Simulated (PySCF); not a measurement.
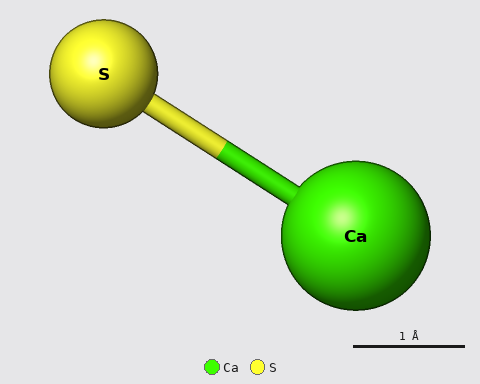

A diatomic species, drawn at its MP2/STO-3G (ROHF) bond length. State: neutral, triplet. Singly occupied orbitals: σ↑ π↑. Program: PySCF 2.14.0; non-relativistic.

Give the equilibrium distance, the harmonic wavenumber and the dissociation energy to ground-configuration atoms with CAM-B3LYP/STO-3G (UKS); MP2/STO-3G (ROHF).

The species is CaS.

```csv
level,r_e (Å),ω_e (cm⁻¹),D_e (eV)
CAM-B3LYP/STO-3G (UKS),2.691,349,1.32
MP2/STO-3G (ROHF),2.718,335,0.44
```
